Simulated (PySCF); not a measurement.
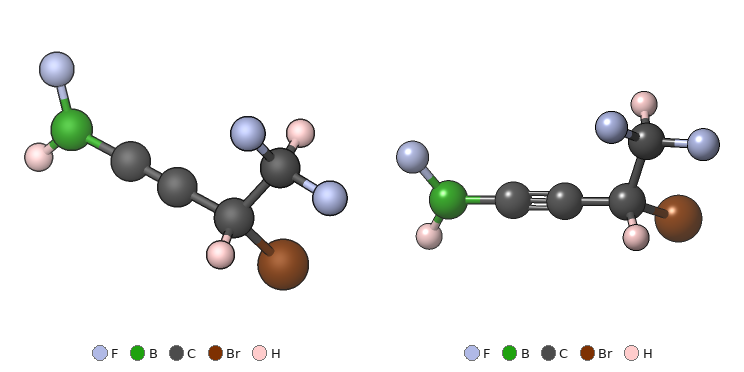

The same structure drawn twice, from different directions.

The geometry was computed by an optimisation with GFN2-xTB. No frequency run is at hand to confirm it as a minimum.

> Count the atoms of each element.

C4H3BBrF3, 12 atoms: 4 carbon, 3 hydrogen, 1 boron, 1 bromine and 3 fluorine.

> Does it have rings?

It has no ring.

> What is its SMILES?

FBC#C[C@@H](Br)C(F)F

> Name functional groups in it.

Among them: alkyne, C–F bond, C–Br bond, B–H bond.

> Which point group does it belong to?

C1.

More results for the same structure follow; atom numbers are the same in all pictures, views and colours differ.

### Geometry

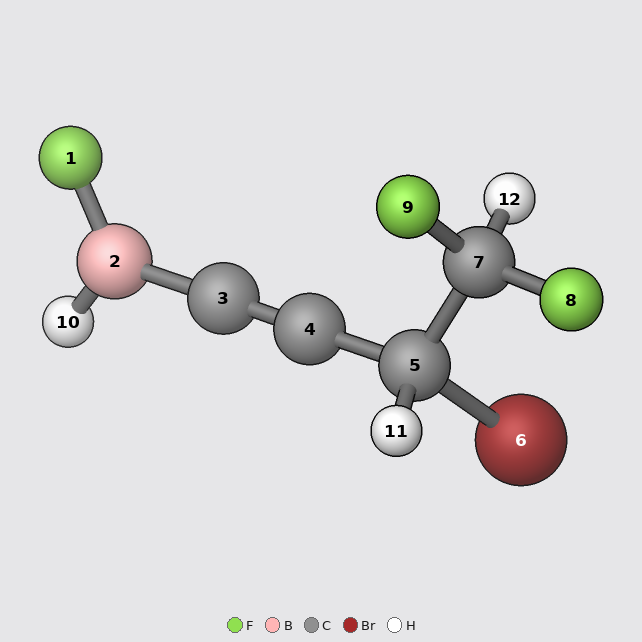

Atoms carry their numbers in the input. No frequency run is at hand to confirm it as a minimum.

Give these bond angles: F1–B2–C3, F1–B2–H10, B2–C3–C4, C3–B2–H10, C4–C5–Br6, C4–C5–C7, C4–C5–H11, C5–C7–H12, Br6–C5–C7, Br6–C5–H11, F8–C7–F9, F8–C7–H12.

```tsv
angle	degrees
F1–B2–C3	119.2
F1–B2–H10	118.3
B2–C3–C4	179.3
C3–B2–H10	122.5
C4–C5–Br6	110.0
C4–C5–C7	111.7
C4–C5–H11	111.3
C5–C7–H12	113.0
Br6–C5–C7	107.7
Br6–C5–H11	106.3
F8–C7–F9	106.4
F8–C7–H12	108.6
```

### Spin–spin coupling

No frequency run is at hand to confirm it as a minimum. Level of theory: B3LYP/pcJ-1 (pcSseg-1 on Br) indirect spin-spin coupling, non-relativistic, gas phase (PySCF 2.14.0). Isotopes: 11B, 13C, 19F, 1H.

Give the spin–spin coupling constants of these pairs, with the number of bonds between them: B2/C3, F1/C3, C4/F9, F9/H11.

```
   pair  bonds apart  J (Hz)
 B2, C3            1   109.5
 F1, C3            2    26.7
 C4, F9            3     0.9
F9, H11            3     4.8
```

Density functionals are unreliable for couplings to fluorine, so those rows may be far off.

### Quadrupole coupling

No frequency run is at hand to confirm it as a minimum. Electric field gradients from the ground-state density, B3LYP/pcJ-1 (pcSseg-1 on Br) (PySCF 2.14.0), non-relativistic apart from any core potentials.

Give the largest field-gradient component, the quadrupole coupling constant and the asymmetry for 11B at B2 (Q = 40.59 mb), 79Br at Br6 (Q = 313 mb), 2H at H10 (Q = 2.86 mb), 2H at H11 (Q = 2.86 mb), 2H at H12 (Q = 2.86 mb).

```json
{"atom": "B2", "V_zz (a.u.)": "0.430", "e²qQ/h (MHz)": "4.10", "η": "0.58"}
{"atom": "Br6", "V_zz (a.u.)": "8.843", "e²qQ/h (MHz)": "650.3", "η": "0.03"}
{"atom": "H10", "V_zz (a.u.)": "0.225", "e²qQ/h (MHz)": "0.151", "η": "0.05"}
{"atom": "H11", "V_zz (a.u.)": "0.276", "e²qQ/h (MHz)": "0.186", "η": "0.00"}
{"atom": "H12", "V_zz (a.u.)": "0.254", "e²qQ/h (MHz)": "0.171", "η": "0.01"}
```

### Electronic properties

No frequency run is at hand to confirm it as a minimum. Level of theory: B3LYP/pcJ-1 (pcSseg-1 on Br), gas phase (PySCF 2.14.0).

> What is the LUMO energy (Kohn–Sham orbital)?

−2.55 eV.

> Estimate the HOMO energy (Kohn–Sham orbital).

−8.19 eV.

> Give the dipole moment at this level.

1.03 D.

The geometry is semi-empirical. Around B, Br such bond lengths and angles can be off by a tenth of an ångström or more and by several degrees, and values that hang on the shape move with them.

Cost: the PySCF run behind this (12 atoms in its input) took 1.8 min on one thread of Intel Xeon Platinum 8259CL, with a peak memory of 1.2 GiB. The host was shared, so the time is rough.
